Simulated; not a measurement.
# TiAl/BeO/TiAl, plane by plane

A film of BeO between TiAl on both sides, with empty space beyond the electrodes. The picture shows the structure after relaxing the atoms with PBE.

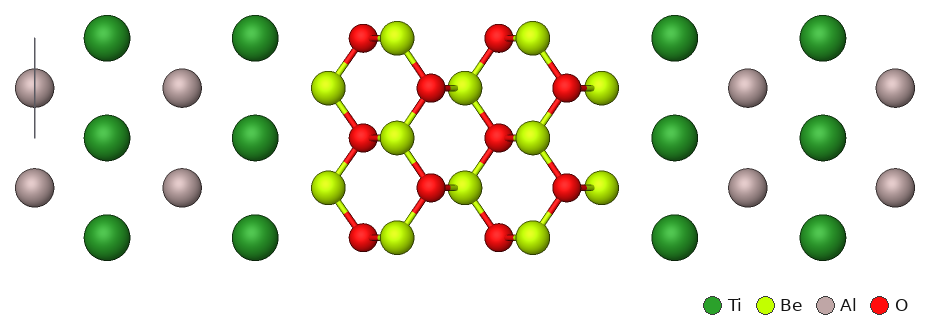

BeO has the zinc-blende structure here. Left to right the picture shows four planes of TiAl, nine planes that each hold Be or O, and four planes of TiAl. From its first to its last plane the BeO film measures 7.57 Å. On both sides the electrode's nearest plane stands 2.02 Å away. To share one net in the plane, the materials are stretched (+) or compressed (−) along the interface: TiAl by −2.1 % and BeO by +2.2 %.

| plane | atoms | distance to the next (Å) |
| --- | --- | --- |
| 1 | 1 Al | 2.00 |
| 2 | 1 Ti | 2.08 |
| 3 | 1 Al | 2.02 |
| 4 | 1 Ti | 2.02 |
| 5 | 1 Be | 0.97 |
| 6 | 1 O | 0.94 |
| 7 | 1 Be | 0.94 |
| 8 | 1 O | 0.94 |
| 9 | 1 Be | 0.94 |
| 10 | 1 O | 0.94 |
| 11 | 1 Be | 0.94 |
| 12 | 1 O | 0.97 |
| 13 | 1 Be | 2.02 |
| 14 | 1 Ti | 2.02 |
| 15 | 1 Al | 2.08 |
| 16 | 1 Ti | 2.00 |
| 17 | 1 Al |  |

The run (relaxation of atoms, PBE, Ti4Be5Al4O4, 17 atoms, k-mesh 8×8×1, cutoff 420 eV) took 98 s on 4 threads of Arm Neoverse N1, shared host.
